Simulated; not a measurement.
# How bonds meet in 94SiO₂–6TiO₂ (mol %) glass

A 94SiO₂–6TiO₂ (mol %) glass at 2.44 g/cm³. 96 atoms were held at 5000 K as a melt, then quenched to 300 K at 50 K/ps, with the pair potential of Pedone and co-workers (2006). After that cell and atoms were relaxed with PBE, which took the density from 2.27 to 2.44 g/cm³.

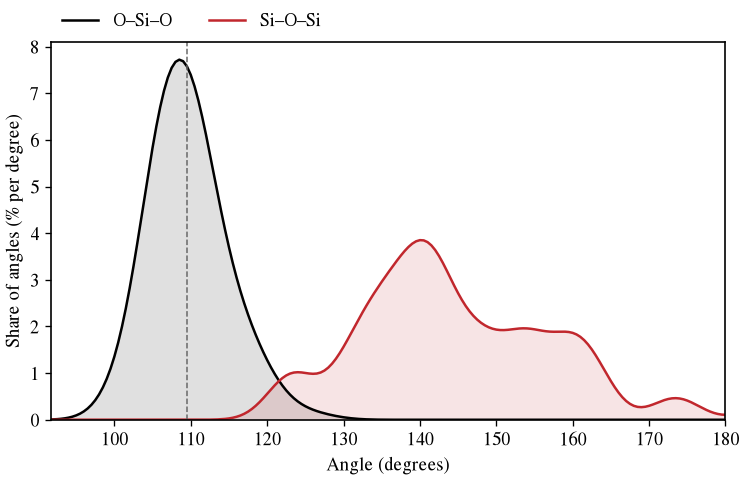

The O–Si–O angles average 109.6° with a standard deviation of 4.6°; 29 of the 30 Si atoms have four neighbours, and a regular tetrahedron has 109.5° (dashed). The Si–O–Si angles average 144.4° with a standard deviation of 12.1°. The order is thus within the units; the joints between them vary far more. The curves are smoothed by 3°.

Values given without a source come from calculations.

Run time: 4.3 min on 4 threads of Arm Neoverse V1, shared host (cell relaxation, PBE, TiSi15O32, 96 atoms, k-mesh 1×1×1, cutoff 420 eV).
